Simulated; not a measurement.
# Structure: H-CC-F chair monolayer

H-CC-F chair monolayer; a = 2.566 Å in the plane. Cell and atoms were relaxed with PBE with D3(BJ) dispersion.

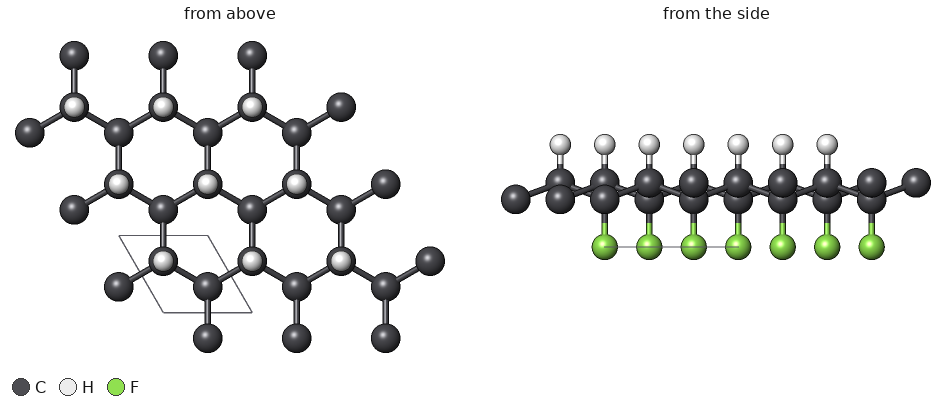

From bottom to top the planes hold F, C, C, H, and the layer measures 2.95 Å from the lowest to the highest nuclei. Each H has one C neighbour, 1.10 Å away.

The run (cell relaxation, PBE-D3(BJ), HC2F, 4 atoms, k-mesh 18×18×1, cutoff 420 eV) took 48 s on 2 threads of Arm Neoverse V1, shared host.
